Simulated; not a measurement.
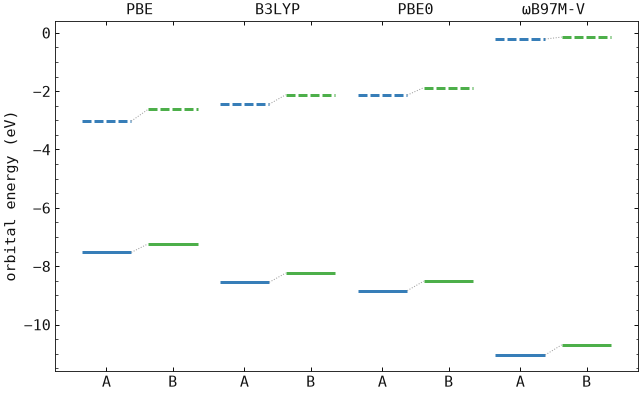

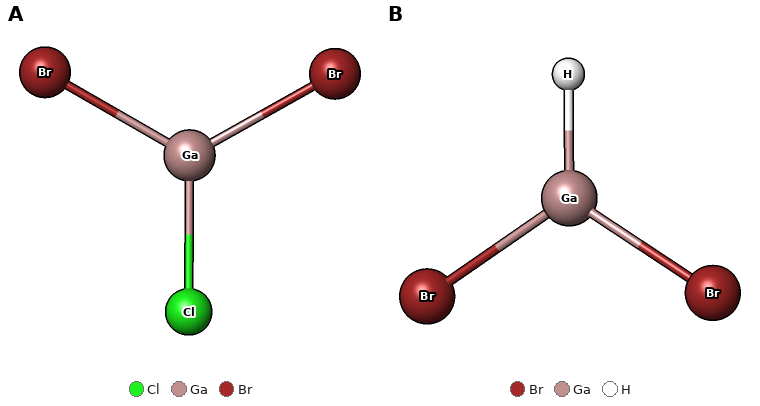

One change: A, GaBr₂Cl (SMILES [Cl][Ga]([Br])[Br]), becomes B, GaHBr₂ (SMILES [Br][GaH][Br]). Cl on Ga is replaced by H. HOMO (solid) and LUMO (dashed) computed in def2-TZVPP at PBE0-D4/def2-TZVP geometries, both minima by their frequencies, gas phase.

Question: What does the change do to HOMO and LUMO?

Answer: PBE: the HOMO rises by 0.29 eV, the LUMO rises by 0.40 eV, and the separation goes from 4.50 to 4.61 eV. B3LYP: the HOMO rises by 0.32 eV, the LUMO rises by 0.32 eV, and the separation goes from 6.10 to 6.11 eV. PBE0: the HOMO rises by 0.33 eV, the LUMO rises by 0.26 eV, and the separation goes from 6.70 to 6.63 eV. ωB97M-V: the HOMO rises by 0.35 eV, the LUMO rises by 0.07 eV, and the separation goes from 10.83 to 10.55 eV.

Question: Do the functionals agree on the effect?

Answer: They agree on the direction for both levels; the HOMO shift lies between 0.29 and 0.35 eV and the LUMO shift between 0.07 and 0.40 eV, while the separations themselves differ by up to 6.3 eV between functionals.
